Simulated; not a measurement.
# Tl2S (model cell, started as antifluorite): a soft mode frozen in, part 3 of 3

Which phase does Tl2S (model cell, started as antifluorite) fall into along its unstable mode, and how much energy does it gain?

DFT LDA, scalar-relativistic, plane waves, PAW.

So far. Step 4 (The mode frozen in, largest atomic shift 0.45 Å): The run ends at a pressure of 0.27 GPa, with forces up to 0.22 eV/Å. Step 5 (Energy along the mode, all amplitudes (two of the runs …): The lowest of the steps tried is at 0.45 Å, 9.28 meV/atom below the parent; the bottom of the well need not coincide with a step.

The structure was built from a prototype and need not be the compound's stable phase.

### 7. Modes of the new phase, k-mesh 6×6×6

A relaxed structure may still be a saddle point, so its zone-centre modes are computed. No field response is asked, since the mesh shows no gap.

input.yaml

```yaml
crystal:
  lattice:
    - [0.0, -4.4655847825, -4.4652107921]
    - [0.0, 2.7384858885, -2.7381118981]
    - [6.9328672271, 0.0, 0.0]
  atoms:
    - { symbol: S, position: [0.653805073, 0.499902995, 0.5] }
    - { symbol: S, position: [-0.153805073, 1.000097005, 0.0] }
    - { symbol: Tl, position: [0.0240901402, 0.5001155129, 0.7437827464] }
    - { symbol: Tl, position: [0.4759098598, -0.0001155129, 0.2437827464] }
    - { symbol: Tl, position: [0.0240901402, 0.5001155129, 0.2562172536] }
    - { symbol: Tl, position: [0.4759098598, -0.0001155129, 0.7562172536] }
kpoints:
  mp_grid: { grid: [6, 6, 6] }
hamiltonian:
  xc: lda
scf:
  occupations: { method: gaussian, width: 0.01 }
output:
  eigenvalues: true
phonons:
  method: dfpt
```

Run with:

```bash
$ dft run input.yaml --threads 4 --pin off --max-ram 7168MiB --backend cpu --events-out ev --progress --plain --runs-dir out
```

Numbers of over 12 decimals in the logs are rounded to 6 here.

The log of the run:

```text
[...]
Crystal: 6 atoms, lattice volume = 169.545 Å³
Basis set: ecut = 420 eV, 3319 PW (Γ), exchange–correlation on 96×60×96 points (8 copies of the dense FFT grid, shifted against one another)
Bands: 39, of which v1, the nominal top of the filled ones, is band 32 counted from 1 (31 counted from 0)
Symmetry: 4 space group operations
k-points: 112 of 216 (irreducible under 1 space group operation, time reversal used)
[...]
SCF iter   1: F=—  HF=-46326.879543 eV  |F-HF|=—  |Δ(HF+E_count)|=         —  Δρ=5.83e-3  dr2=8.01e-2  ethr=1.77e-3  ⟨swp⟩=6.5  Hψ=17106  notcnv=0
[...]
SCF iter  11: F=-46326.856990 eV  HF=-46326.856990 eV  |F-HF|=7.28e-12  |Δ(HF+E_count)|=  1.46e-11  Δρ=5.18e-8  dr2=3.87e-12  ethr=1.00e-12  ⟨swp⟩=8.8  Hψ=23915  notcnv=0
SCF 1 converged in 11 iterations: F = -46326.856990 eV  dr2 = 3.87e-12
[...]
DFPT response loops at Γ: preconditioner auto → Kerker (q_TF=auto, 2.319 Å⁻¹) (partly filled bands, converged f_vac=0.019); β = 1.00, the filter's whole step (`scf.mixing.beta` (0.50) is not read by the response loops under this deck's `scf.mixing.preconditioner`; to damp them name `kerker` or `kerker_dos`, under which they read `scf.mixing.beta`, and type it under 1.00, their step now; both keys bind the ground state too); Broyden in place of MSR1
SCF converged after 11 iterations
Free energy (F): -46326.856990 eV
[...]
Internal energy: -46326.856902 eV  (E = F + TS)
E sigma→0 (E₀):  -46326.856946 eV
Entropy (-TS):   -0.000088 eV (-0.015 meV/atom)
Fermi energy:    7.755250 eV
[...]
--- Band table (eV; the first three rows and the last of 112) ---
  k-point 0: bands = [... 28 lower, 5.6186, 6.3421, 6.5041, 6.6550, 8.1824, 8.7309, 11.2967, 11.8172, ... 3 higher]
  k-point 1: bands = [... 28 lower, 5.6676, 6.0731, 6.2952, 7.0903, 8.1815, 9.2516, 11.3146, 11.6742, ... 3 higher]
  k-point 2: bands = [... 28 lower, 5.7210, 5.8015, 6.1651, 7.2174, 8.7334, 10.1345, 11.3983, 11.4196, ... 3 higher]
  k-point 111: bands = [... 28 lower, 6.1332, 6.1332, 6.1568, 6.1568, 8.2860, 8.2860, 10.4628, 10.4628, ... 3 higher]
--- Phonons (Γ-DFPT): 6 representative perturbations + reference, on 112 of 216 k-points (Σ response iterations 18) ---
  k mesh reduced under 1 symmetry operation, with k and −k counted as one. Each operation leaves every solved perturbation unchanged. A smaller set is not used because it would not reduce the number of displacements times k-points to solve
  ASR residual: 4.264e-5 → 0.000e0 eV/Å²; symmetrization residual: 2.209e-5 eV/Å²
  ASR residual per site (eV/Å²): 4.26e-5 4.26e-5 3.22e-5 3.22e-5 3.22e-5 3.22e-5
  Γ frequencies (cm⁻¹): 0.00 0.00 0.00 34.08 36.59 37.73 40.92 50.44 53.55 62.00 83.88 86.90 145.44 152.22 159.66 168.70 175.26 224.05
  non-analytic LO–TO correction: not included (Born effective charges unavailable; polar crystals: no LO–TO splitting at Γ)
```

It took 3.6 min on 4 threads of AMD EPYC 7R43, shared host; peak memory 2.3 GiB.

This step gave:

```
sum-rule residual before enforcement                    : 4.26e-5 eV/Å²
point group                                             : 2/m
highest optical mode at the zone centre (no LO-TO term) : 224.1 cm⁻¹
lowest optical zone-centre mode                         : 34.08 cm⁻¹
```

Without the LO-TO term. Patterns of degenerate modes are one choice out of their space. The modes at Γ (shares of kinetic energy by element, %):

```
mode  frequency (cm⁻¹)  symmetry  S %  Tl %
   1               0.0  acoustic    7    93
   2               0.0  acoustic    7    93
   3               0.0  acoustic    7    93
   4              34.1        Bg    1    99
   5              36.6        Au    0   100
   6              37.7        Au    0   100
   7              40.9        Ag    5    95
   8              50.4        Bg    0   100
   9              53.5        Ag    9    91
  10              62.0        Bg    3    97
  11              83.9        Ag    1    99
  12              86.9        Bu    0   100
  13             145.4        Au   92     8
  14             152.2        Bu   93     7
  15             159.7        Ag   95     5
  16             168.7        Ag   90    10
  17             175.3        Bu   93     7
  18             224.1        Bg   95     5
```

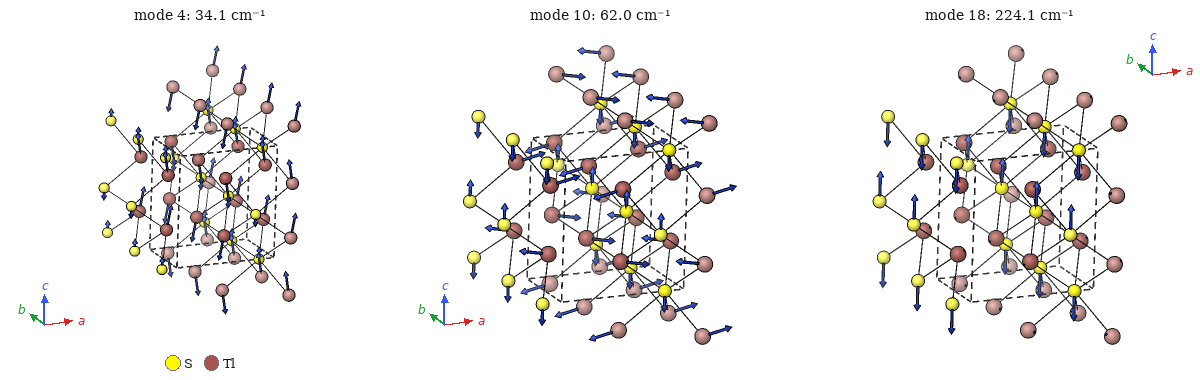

Displacement patterns of modes 4, 10 and 18 at Γ; arrows are exaggerated. 1×2×1 cells are drawn. Some periodic images of atoms are drawn too.

Before it was imposed, the acoustic sum rule was missed by 4.3e-5 eV/Å². Small misses are needed for a sound result but don't prove that mesh and cutoff are converged. The lowest optical mode is real, 34.1 cm⁻¹.

### 8. The phases reached

The phases reached along the modes that were followed are set side by side.

Energies are those of the first relaxation, on the mesh of the frozen mode; space group, volume and gap are those of the last relaxation. Phases, by row:

```
               mode frozen in  space group  energy from parent (meV/atom)  volume (Å³/atom)  gap on mesh (eV)  lowest zone-centre optical mode (cm⁻¹)  largest shift (Å)
                       parent        Fm-3m                              0             28.94             0.081                                       –                  –
q = (0, -0.5, -0.5), 64i cm⁻¹         Pmmn                         -93.79             28.19                 0                                    33.2               0.96
q = (0, -0.5, -0.5), 64i cm⁻¹         Cmcm                         -11.31             28.85                 0                                   -48.1              0.472
q = (0, -0.5, -0.5), 64i cm⁻¹         Pmmn                          -93.8             28.26                 0                                    34.1              0.971
```

### 9. Summary of results

| Item | Value |
| --- | --- |
| unstable mode of the parent | q = (0, -0.5, -0.5), 64i cm⁻¹ |
| depth at the lowest point sampled | 9.28 meV/atom |
| largest atomic shift at that point | 0.45 Å |
| space group reached (within 0.01 Å) | Pmmn |
| energy gained over the parent (first relaxation, on the mesh of the frozen mode) | 93.8 meV/atom |
| volume per atom, phase reached | 28.3 Å³ |
| lowest optical zone-centre mode, phase reached | 34.1 cm⁻¹ |
| highest optical mode at the zone centre (no LO-TO term), phase reached | 224 cm⁻¹ |

In words: Along this mode the structure falls into Pmmn, 93.8 meV/atom below the parent. At the parent's cell the well is 9.275 meV/atom deep on the steps tried, with its lowest point at a shift of 0.45 Å. Relaxing atoms and cell changes the gain by +84.53 meV/atom against the lowest step (energies at zero smearing). Most of the total comes from this relaxation. The new phase has no imaginary mode at the zone centre of its cell; other wavevectors were not checked. Of the 3 patterns followed to their end from this parent, this one reaches the lowest energy. Each path keeps the symmetry of its pattern, so a lower phase may lie along a pattern not tried. With no gap, or one that is small against the smearing, the frequencies hang on the k mesh and the smearing, most of all near Kohn anomalies. The program warns that the interpolation holds no quadrupole term, so branches close to Γ can be off in this crystal. In at least one run the field response is not settled by the k meshes in reach, so its dielectric tensor, Born charges and longitudinal modes are rough. The program warns that the k mesh may not settle the response. Spin-orbit coupling is left out, which can matter for the heavy elements here. The starting cell was built on a prototype and not taken from a measurement, so the phase need not exist.

[Logs are printed without paths, hosts, clocks, repeated set-up lines and the standing remarks that a program may print on its own settings, such as how far it seeks lower states.]

[Hosts, paths, dates, database ids (printed as entryN), source tags and the programs' standing remarks are cut or masked in the printed files.]
